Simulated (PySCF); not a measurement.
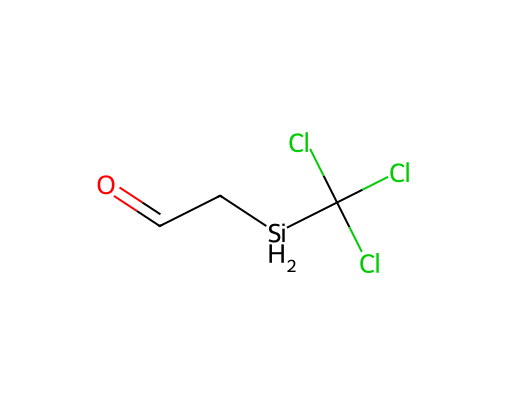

Structural formula above. The computed structure is the end point of a GFN2-xTB optimisation. No frequency run is at hand to confirm it as a minimum.

What does the molecule look like in three dimensions?

The molecule is C3H5Cl3OSi. SMILES: `O=CC[SiH2]C(Cl)(Cl)Cl`. It has no ring. Among its groups: aldehyde, C–Cl bond, Si–H bond. This geometry has C1 symmetry. Coordination: 1 C trigonal planar; 2 C tetrahedral; 1 Si tetrahedral.

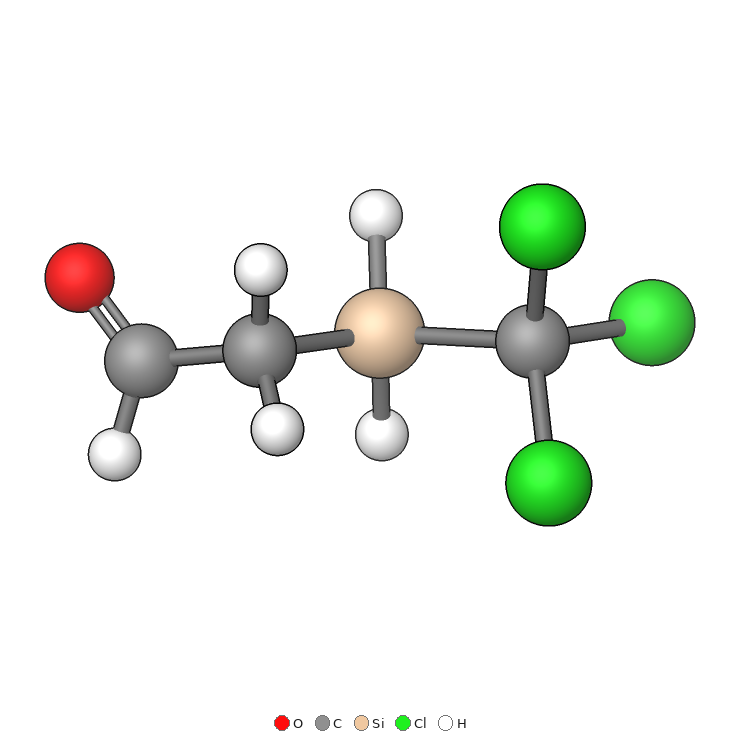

The TDDFT B3LYP/def2-SVPD run behind this (13 atoms in its input) took 90 s of wall time on one thread of Arm Neoverse N1, with a peak memory of 0.92 GiB. The host was shared with other jobs, which can slow a run.
